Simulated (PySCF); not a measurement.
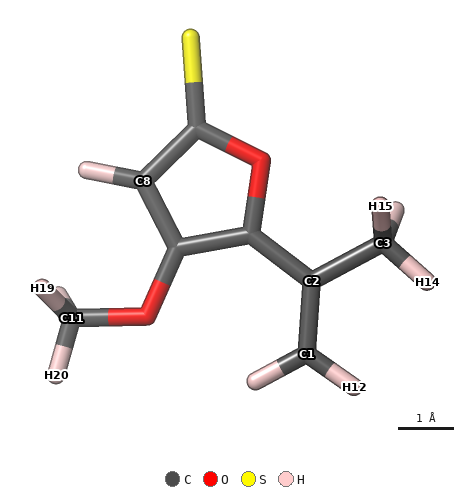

Fig. 1: The input geometry (stick view, seen at a tilt; atoms are numbered from 1 in the order of the input). Bond lengths as drawn: C–C 1.34 to 1.50 Å, C–H 1.07 to 1.10 Å, C–O 1.36 to 1.40 Å and C–S 1.68 Å.

## C8H9O2S (charge −1): NMR shielding calculation

C8H9O2S, charge −1, SMILES C=C(C)c1oc([S-])cc1OC, computed with GIAO PBE/pcSseg-1 NMR shielding, non-relativistic, gas phase (PySCF 2.14.0).

The geometry comes from this level: GFN2-xTB. Figures and captions count atoms from 1; the log counts them from 0 in places.

Input:
```
{"job": {"kind": "nmr", "xc": "PBE", "basis": "pcSseg-1", "pop": false}, "charge": -1, "multiplicity": 1}
C     -1.778636    -1.552019     0.394715
C     -1.523311    -0.268829     0.697346
C     -2.502662     0.559120     1.484229
C     -0.327590     0.409248     0.307928
O     -0.159970     1.728965     0.672749
C      1.037407     2.153655     0.198601
S      1.563756     3.722968     0.464847
C      1.661509     1.111960    -0.481482
C      0.795933     0.016435    -0.408489
O      0.968704    -1.248192    -0.931632
C      2.173139    -1.440541    -1.618363
H     -2.694104    -2.028343     0.706666
H     -1.081412    -2.144611    -0.167080
H     -3.375400    -0.029934     1.761402
H     -2.821853     1.418747     0.895970
H     -2.027163     0.943444     2.385658
H      2.621082     1.183249    -0.953417
H      3.039985    -1.288465    -0.963464
H      2.260756    -0.763403    -2.476854
H      2.164681    -2.472774    -1.972366
```

The first line tells a small driver script what to run in PySCF; the rest is the geometry in Å.

Run on 1 CPU thread, shared host.

Run as:
```bash
OMP_NUM_THREADS=1 python <driver script> task.json out
```

Output:
```
coarse grid: 18064 points
cycle   1  E = -857.8127316263  dE =  1.604e+00  |g| = 8.909e-01  |ddm| = 4.604e+00
cycle   2  E = -857.5835462677  dE =  2.292e-01  |g| = 1.402e+00  |ddm| = 2.829e+00
cycle   3  E = -857.9781464293  dE = -3.946e-01  |g| = 3.433e-01  |ddm| = 1.819e+00
cycle   4  E = -858.0053935506  dE = -2.725e-02  |g| = 1.205e-01  |ddm| = 5.766e-01
cycle   5  E = -858.0085154688  dE = -3.122e-03  |g| = 7.027e-02  |ddm| = 2.459e-01
cycle   6  E = -858.0099074585  dE = -1.392e-03  |g| = 1.190e-02  |ddm| = 9.768e-02
cycle   7  E = -858.0099331378  dE = -2.568e-05  |g| = 6.675e-03  |ddm| = 1.802e-02
cycle   8  E = -858.0099436254  dE = -1.049e-05  |g| = 1.078e-03  |ddm| = 6.994e-03
cycle   9  E = -858.0099438978  dE = -2.723e-07  |g| = 4.817e-04  |ddm| = 1.747e-03
final grid: 172176 points
cycle  10  E = -858.1312767194  dE = -1.845e-05  |g| = 2.574e-02  |ddm| = 7.732e-02
cycle  11  E = -858.1308461700  dE =  4.305e-04  |g| = 5.253e-02  |ddm| = 6.584e-02
cycle  12  E = -858.1314040658  dE = -5.579e-04  |g| = 4.851e-03  |ddm| = 5.163e-02
cycle  13  E = -858.1314101013  dE = -6.036e-06  |g| = 9.893e-04  |ddm| = 6.375e-03
cycle  14  E = -858.1314102709  dE = -1.696e-07  |g| = 5.057e-04  |ddm| = 1.683e-03
cycle  15  E = -858.1314103346  dE = -6.371e-08  |g| = 1.718e-04  |ddm| = 7.846e-04
cycle  16  E = -858.1314103415  dE = -6.924e-09  |g| = 5.027e-05  |ddm| = 2.158e-04
cycle  17  E = -858.1314103421  dE = -5.550e-10  |g| = 1.989e-05  |ddm| = 8.257e-05
```

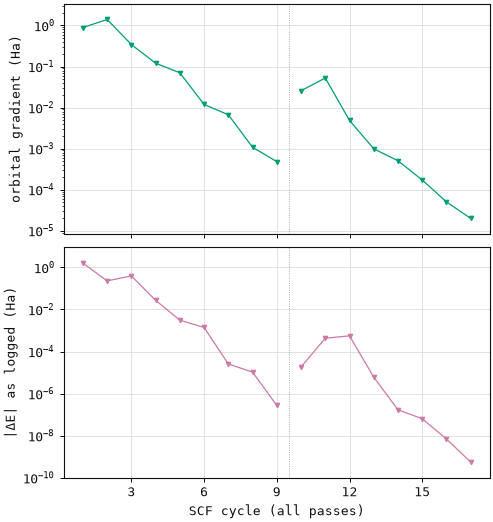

Fig. 2: Convergence of the self-consistent field: orbital gradient and size of the energy change against the SCF cycle. The dotted line marks the change from a coarse to the final integration grid. The first 9 cycles use a coarse grid, the final grid takes over at cycle 10, and the field converges after 17 cycles in all.

```
converged SCF energy = -858.1314103421

GIAO shielding tensors (ppm)
atom      isotropic    diamagn.    paramagn.     s11        s22        s33       span
  0 C      100.880     255.563    -154.683     26.025    128.145    148.469    122.444
  1 C       48.947     259.803    -210.856    -49.869     44.041    152.669    202.537
  2 C      158.032     245.726     -87.694    138.329    154.910    180.856     42.528
  3 C       48.531     252.751    -204.220      5.939     50.803     88.851     82.912
  4 O       35.438     400.809    -365.371   -132.143     49.041    189.417    321.560
  5 C        5.018     250.662    -245.643    -83.872     28.140     70.787    154.660
  6 S      471.909    1057.191    -585.282    297.085    513.114    605.527    308.443
  7 C       87.030     257.317    -170.287     23.537    105.345    132.207    108.671
  8 C       23.685     261.096    -237.412    -18.094      9.784     79.364     97.458
  9 O      249.553     400.727    -151.175    157.823    289.368    301.467    143.643
 10 C      123.751     243.869    -120.118     94.344     99.019    177.890     83.546
 11 H       28.169      31.500      -3.331     26.083     26.873     31.552      5.468
 12 H       27.334      35.996      -8.662     22.345     28.658     31.000      8.655
 13 H       30.678      28.880       1.798     26.940     29.854     35.240      8.300
 14 H       29.372      29.371       0.002     25.224     28.843     34.051      8.827
 15 H       29.332      29.449      -0.117     25.048     29.027     33.920      8.872
 16 H       26.279      34.822      -8.543     22.919     25.191     30.727      7.809
 17 H       27.804      29.727      -1.923     24.619     25.559     33.235      8.615
 18 H       27.803      29.729      -1.926     24.602     25.586     33.220      8.617
 19 H       27.853      29.208      -1.354     23.594     26.243     33.723     10.128
```

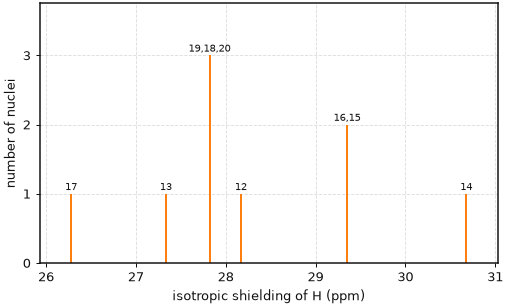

Fig. 3: Isotropic shieldings of the hydrogen nuclei in this fixed geometry, labelled by atom number; shielding grows to the right, so chemical shift grows to the left. The least shielded is H17 (26.3 ppm), the most shielded H14 (30.7 ppm).

Key numbers:

```json
{"quantity": "outcome", "value": "converged"}
{"quantity": "total energy", "value": "−858.131410 hartree"}
{"quantity": "HOMO", "value": "0.51 eV"}
{"quantity": "LUMO", "value": "2.83 eV"}
{"quantity": "isotropic shielding, C", "value": "5.0 to 158.0 ppm"}
{"quantity": "isotropic shielding, O", "value": "35.4 to 249.6 ppm"}
{"quantity": "isotropic shielding, S", "value": "471.9 ppm"}
{"quantity": "isotropic shielding, H", "value": "26.3 to 30.7 ppm"}
{"quantity": "wall time", "value": "1.9 min"}
{"quantity": "peak memory", "value": "0.91 GiB"}
```

Remarks:

The highest filled orbital lies above zero: either the extra electron isn't bound at this level, or the self-interaction error of the functional lifts the level.

Hardware: one thread of Arm Neoverse N1. The machine was shared with other jobs.
